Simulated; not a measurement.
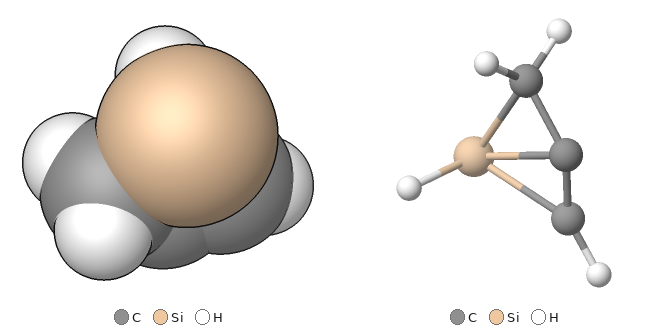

Two views of one molecule.

Computed geometry: PBE0-D4/def2-TZVP optimisation. No frequency run is at hand to confirm it as a minimum.

Description:

It has 8 atoms: 3 carbon, 4 hydrogen and 1 silicon (C3H4Si). The point group is C1.

Time and hardware: the PBE0-D4/def2-TZVP run behind this (8 atoms in its input) took 26 s (wall time) on 2 threads of AMD EPYC 7B13. The host was shared with other jobs. The program was a development build.
